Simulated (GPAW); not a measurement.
**AlNH₃S: property calculation**

System: AlNH₃S, multiplicity 2.
Method: PBE/real-space grid, UKS, scalar-relativistic datasets (GPAW 26.7.0).

The geometry comes from this level: PBE0-D4/def2-TZVP.

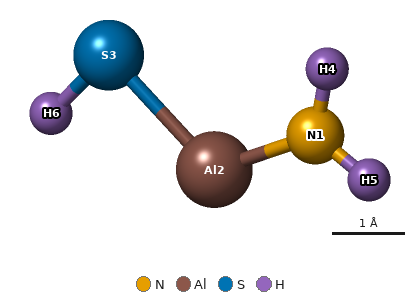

*The structure (ball-and-stick view, seen at a tilt; atoms are numbered from 1 in the order of the input). Sticks mark near contacts.*

### Input file (calc.py)
```python
import numpy as np
from ase import Atoms
from ase.units import Bohr, Debye
from gpaw import GPAW

positions_bohr = np.array(
              [[ -1.718706,   0.371709,  -1.846451],
               [  0.270042,  -1.500065,   0.085794],
               [  2.592893,   0.582414,   2.856888],
               [ -1.853254,   2.271262,  -1.763681],
               [ -2.878620,  -0.318230,  -3.187401],
               [  3.667391,  -1.528033,   3.767547]])
mol = Atoms('NAlSHHH', positions=positions_bohr * Bohr)
mol.center(vacuum=4.5)
mol.set_initial_magnetic_moments([0.333333, 0.333333, 0.333333, 0.0, 0.0, 0.0])

calc = GPAW(mode='fd',
            h=0.2,
            xc='PBE',
            occupations={'name': 'fermi-dirac', 'width': 0.02, 'fixmagmom': True},
            maxiter=100,
            symmetry='off',
            txt='-')
mol.calc = calc

energy = mol.get_potential_energy()
print(f'Energy = {energy:.5f} eV')
forces = mol.get_forces()
print('Forces (eV/Ang)')
for symbol, f in zip(mol.symbols, forces):
    print(f'{symbol:2} {f[0]:9.4f} {f[1]:9.4f} {f[2]:9.4f}')
dipole = mol.get_dipole_moment() / Debye
print(f'Dipole: {np.linalg.norm(dipole):.3f} D')
```

Hardware: 1 thread of AMD EPYC 7571, 16 GiB of memory available, shared host.

Command:
```bash
OMP_NUM_THREADS=1 python calc.py
```

### Log
```
__  _  _
 | _ |_)|_||  |
 |__||  | ||/\| - 26.7.0

units:  Angstrom and eV
cores:  1
OpenMP: False

Versions:
  Python: 3.12.14
  ASE:    3.29.0
  Numpy:  2.5.5
  Scipy:  1.18.1
  Libxc:  7.0.0

        _gpaw.cpython-312-x86_64-linux-gnu.so

Input parameters:
  mode=FD(),
  h=0.2,
  maxiter=100,
  occupations=Occupations(name='fermi-dirac', width=0.02, fixmagmom=True),
  symmetry=Symmetry(point_group=False, time_reversal=False),
  xc=XC(name='PBE')

Diagonalizing LCAO Hamiltonian
Converting LCAO to fd mode
        .------------------------------.
       /|                              |
      / |                              |
     /  |                              |
    /   |                              |
   /    |                              |
  /     |                              |
 *      |                              |
 |      |                              |
 |      |                              |
 |      |              SH              |
 |      |                              |
 |      |         HAl                  |
 |      |        N                     |
 |      |      H                       |
 |      |                              |
 |      .------------------------------.
 |     /                              /
 |    /                              /
 |   /                              /
 |  /                              /
 | /                              /
 |/                              /
 *------------------------------*

Atoms  # Å, Bohr magnetons
|   | symbol |        x |        y |        z |    initial magnetic moments |
|---|--------|----------|----------|----------|-----------------------------|
| 0 |      N | 5.113800 | 5.505300 | 5.209600 | ( 0.0000,  0.0000,  0.3333) |
| 1 |     Al | 6.166200 | 4.514800 | 6.232100 | ( 0.0000,  0.0000,  0.3333) |
| 2 |      S | 7.395400 | 5.616800 | 7.698500 | ( 0.0000,  0.0000,  0.3333) |
| 3 |      H | 5.042600 | 6.510500 | 5.253400 | ( 0.0000,  0.0000,  0.0000) |
| 4 |      H | 4.500000 | 5.140200 | 4.500000 | ( 0.0000,  0.0000,  0.0000) |
| 5 |      H | 7.964000 | 4.500000 | 8.180400 | ( 0.0000,  0.0000,  0.0000) |

Unit cell  # Å
| periodic |         x |         y |         z |   lengths |    angles |
|----------|-----------|-----------|-----------|-----------|-----------|
|       no | 12.464000 |  0.000000 |  0.000000 | 12.464000 | 90.000000 |
|       no |  0.000000 | 11.010500 |  0.000000 | 11.010500 | 90.000000 |
|       no |  0.000000 |  0.000000 | 12.680400 | 12.680400 | 90.000000 |

Number of symmetries: 1
Symmetry operations  # r_c * U_cc + t_c -> r_c
|   | kind |            matrix            |
|---|------|------------------------------|
| 0 |  E   |  1, 0, 0,  0, 1, 0,  0, 0, 1 |

BZ-sampling:
  Number of BZ points: 1
  Number of IBZ points: 1

  Monkhorst-Pack size: [1, 1, 1]
  Monkhorst-Pack shift: [0, 0, 0]

K-points  # in reciprocal-cell coordinates
|   |                                coordinates |     weight |
|---|--------------------------------------------|------------|
| 0 | (  0.00000000,   0.00000000,   0.00000000) | 1.00000000 |

Uniform wave function grid shape: (np.int64(63), np.int64(55), np.int64(63))
Spin-components: 2 (collinear spins)
Bands:           15
Projectors:      24
Spin-degeneracy: 1
Datatype:        float64

  Storage: CPU
  Wave functions: 52_390_800 bytes (52_390_800 per core)

Parallelization:
  kpt:    1
  domain: 1
  band:   1

Density:
  Valence electrons: 17.0
  Components: 2
  Grid points: [64 56 64]
  Charge: 0.0  # |e|

Potential:
  Grid points: [64 56 64]

species:
  N:
    name:    Nitrogen
    Z:       7.0
    valence: 5
    core:    2
    charge:  0.0  # [|e|]
    file:    N.PBE.gz
    compensation charges:
      type: gauss
      rc: 0.18  # [Å]
      lmax: 2
    cutoffs:
      filter: 1.11  # [Å]
      core: 0.96  # [Å]
    projectors
    | kind |    occ | energy [eV] | rcut [Å] |
    |------|--------|-------------|----------|
    |   2s |  2.000 |     -18.583 |    0.603 |
    |   2p |  3.000 |      -7.089 |    0.529 |
    |    s |        |       8.629 |    0.603 |
    |    p |        |      20.123 |    0.529 |
    |    d |        |       0.000 |    0.577 |

    Using partial waves for N as LCAO basis

  Al:
    name:    Aluminium
    Z:       13.0
    valence: 3
    core:    10
    charge:  0.0  # [|e|]
    file:    Al.PBE.gz
    compensation charges:
      type: gauss
      rc: 0.34  # [Å]
      lmax: 2
    cutoffs:
      filter: 1.91  # [Å]
      core: 2.36  # [Å]
    projectors
    | kind |    occ | energy [eV] | rcut [Å] |
    |------|--------|-------------|----------|
    |   3s |  2.000 |      -7.753 |    1.085 |
    |   3p |  1.000 |      -2.712 |    1.085 |
    |    s |        |      19.459 |    1.085 |
    |    p |        |      24.499 |    1.085 |
    |    d |        |       0.000 |    1.085 |

    Using partial waves for Al as LCAO basis

  S:
    name:    Sulfur
    Z:       16.0
    valence: 6
    core:    10
    charge:  0.0  # [|e|]
    file:    S.PBE.gz
    compensation charges:
      type: gauss
      rc: 0.24  # [Å]
      lmax: 2
    cutoffs:
      filter: 1.77  # [Å]
      core: 1.66  # [Å]
    projectors
    | kind |    occ | energy [eV] | rcut [Å] |
    |------|--------|-------------|----------|
    |   3s |  2.000 |     -17.254 |    0.974 |
    |   3p |  4.000 |      -7.008 |    0.979 |
    |    s |        |       9.957 |    0.974 |
    |    p |        |      20.203 |    0.979 |
    |    d |        |       0.000 |    0.900 |

    Using partial waves for S as LCAO basis

  H:
    name:    Hydrogen
    Z:       1.0
    valence: 1
    core:    0
    charge:  0.0  # [|e|]
    file:    H.PBE.gz
    compensation charges:
      type: gauss
      rc: 0.15  # [Å]
      lmax: 2
    cutoffs:
      filter: 0.85  # [Å]
      core: 0.53  # [Å]
    projectors
    | kind |    occ | energy [eV] | rcut [Å] |
    |------|--------|-------------|----------|
    |   1s |  1.000 |      -6.494 |    0.476 |
    |    s |        |      20.717 |    0.476 |
    |    p |        |       0.000 |    0.476 |

    Using partial waves for H as LCAO basis

Reference energy: -18980.235153  # eV

eigensolver:
  PPCG
  Converge bands: occupied
  niter=2

density mixing:
  MSR1-Mixer
  Pratt-step length: 0.05
  Maximum mixing coefficient: 0.75
  Old densities: 10
  SVD Regularization: 0.005
  Good broyden scale: 1.0
  Trust region scale: 1.0
  Backstep threshold: 4.0
  History deletion threshold: 6.0
  Fourier metric: weight=20.0, sigma=0.015

occupation numbers:
  Fixed magnetic moment: 1.000
  Fermi-Dirac:
    width: 0.0200  # eV

FastPoissonSolver using
    Stencil: 6*3+1=19 point O(h^6) finite-difference Laplacian
    FFT axes: []
    FST axes: [np.int64(1), np.int64(0), np.int64(2)]

xc functional:
  name: PBE with 2 nearest neighbor stencil
interpolation: tri-quintic # 5. degree polynomial

Initialization done in: 4.842 s

convergence criteria:
- Maximum [total energy] change in last 3 cyles: 0.0005 eV / valence electron
- Maximum integral of absolute [dens]ity change: 0.0001 electrons / valence electron
- Maximum integral of absolute [eigenst]ate change: 4e-08 eV^2 / valence electron
maximum number of iterations: 100

SCF iterations
|iter     |     time |      energy | eigst |  dens |  magmom |
|---------|----------|-------------|-------|-------|---------|
|iter:   1| 00:00:08 |  -30.022234 | +1.01 |       |  +0.9852|
|iter:   2| 00:00:13 |  -29.207765 | -0.07 | -0.52 |  +0.9860|
|iter:   3| 00:00:18 |  -26.671266 | +0.39 | -0.56 |  +0.9942|
|iter:   4| 00:00:22 |  -26.658740 | -0.09 | -1.03 |  +0.9968|
|iter:   5| 00:00:27 |  -26.669757 | -1.17 | -1.29 |  +0.9993|
|iter:   6| 00:00:32 |  -26.671099 | -1.75 | -1.82 |  +0.9999|
|iter:   7| 00:00:37 |  -26.671225c| -2.79 | -2.28 |  +0.9999|
|iter:   8| 00:00:42 |  -26.671432c| -3.13 | -2.56 |  +1.0000|
|iter:   9| 00:00:47 |  -26.671436c| -4.01 | -3.10 |  +1.0000|
|iter:  10| 00:00:52 |  -26.671442c| -4.55 | -3.42 |  +1.0000|
|iter:  11| 00:00:57 |  -26.671442c| -5.36 | -3.95 |  +1.0000|
|iter:  12| 00:01:02 |  -26.671442c| -5.84 | -4.36c|  +1.0000|
|iter:  13| 00:01:07 |  -26.671442c| -6.45 | -4.74c|  +1.0000|
|iter:  14| 00:01:12 |  -26.671442c| -7.15 | -5.15c|  +1.0000|
|iter:  15| 00:01:16 |  -26.671442c| -7.44c| -5.35c|  +1.0000|

Converged in 15 steps
SCF loop duration: 70.759 s (4.717 s/step)
Energy contributions relative to reference atoms: (reference = -18980.235153)

Energy contributions:
  Kinetic:          31.597899
  Coulomb:         -33.193011
  Zero:              0.688517
  External:          0.000000
  Xc:              -25.764847
  Entropy:          -0.000000
  Spinorbit:         0.000000
  ----------------------------
  Free energy:     -26.671443
  Extrapolated:    -26.671442

dipole moment: (-0.180599, -0.134266, -0.211196)  # |e|*Ang

Total magnetic moment: (0.000000, 0.000000, 0.999999)

Local magnetic moments
|        x |        y |         z |
|----------|----------|-----------|
| 0.000000 | 0.000000 |  0.018004 |  # N    0
| 0.000000 | 0.000000 |  0.215951 |  # Al   1
| 0.000000 | 0.000000 |  0.069247 |  # S    2
| 0.000000 | 0.000000 |  0.005687 |  # H    3
| 0.000000 | 0.000000 | -0.000350 |  # H    4
| 0.000000 | 0.000000 |  0.001403 |  # H    5

Fermi levels: -4.560, -3.595
Eigenvalues  # (at kpt = [0.000, 0.000, 0.000])
| band index |      eig [eV] | occ [0-1] |      eig [eV] | occ [0-1] |
|------------|---------------|-----------|---------------|-----------|
|          0 |       -20.621 |     1.000 |       -20.580 |     1.000 |
|          1 |       -17.861 |     1.000 |       -17.761 |     1.000 |
|          2 |       -11.904 |     1.000 |       -11.861 |     1.000 |
|          3 |       -10.847 |     1.000 |       -10.670 |     1.000 |
|          4 |        -9.741 |     1.000 |        -9.651 |     1.000 |
|          5 |        -8.093 |     1.000 |        -7.836 |     1.000 |
|          6 |        -6.679 |     1.000 |        -6.618 |     1.000 |
|          7 |        -6.074 |     1.000 |        -6.056 |     1.000 |
|          8 |        -4.850 |     1.000 |        -3.305 |     0.000 |
|          9 |        -1.569 |     0.000 |        -0.773 |     0.000 |
|         10 |        -0.858 |     0.000 |        -0.761 |     0.000 |
|         11 |        -0.519 |     0.000 |        -0.269 |     0.000 |
|         12 |         0.069 |     0.000 |         0.456 |     0.000 |
|         13 |         0.647 |     0.000 |         0.815 |     0.000 |
|         14 |         0.925 |     0.000 |         1.237 |     0.000 |

Gap: 1.546 eV
Transition (v -> c):
  (s=0, k=0, n=8, [0.00, 0.00, 0.00]) -> (s=1, k=0, n=8, [0.00, 0.00, 0.00])
No difference between direct/indirect transitions
vacuum-level: 0.000  # V
Energy = -26.67144 eV

Forces  # eV/Ang
|        x |        y |        z |
|----------|----------|----------|
| -0.13151 |  0.01226 | -0.17752 |  # N    0
|  0.12506 | -0.37202 |  0.08786 |  # Al   1
|  0.04470 |  0.32551 |  0.09182 |  # S    2
| -0.04039 |  0.35764 | -0.00406 |  # H    3
| -0.21922 | -0.10393 | -0.26142 |  # H    4
|  0.10200 | -0.23155 |  0.09473 |  # H    5

Force computation time: 0.209  # s
Forces (eV/Ang)
N    -0.1315    0.0123   -0.1775
Al    0.1251   -0.3720    0.0879
S     0.0447    0.3255    0.0918
H    -0.0404    0.3576   -0.0041
H    -0.2192   -0.1039   -0.2614
H     0.1020   -0.2316    0.0947
Dipole: 1.482 D
```

### Key numbers

| quantity | value |
| --- | --- |
| outcome | converged |
| energy relative to the program's reference atoms | −26.6714 eV |
| largest force | 0.402 eV/Å |
| dipole moment | 1.48 D |
| wall time | 77 s |
| peak memory | 0.79 GiB |
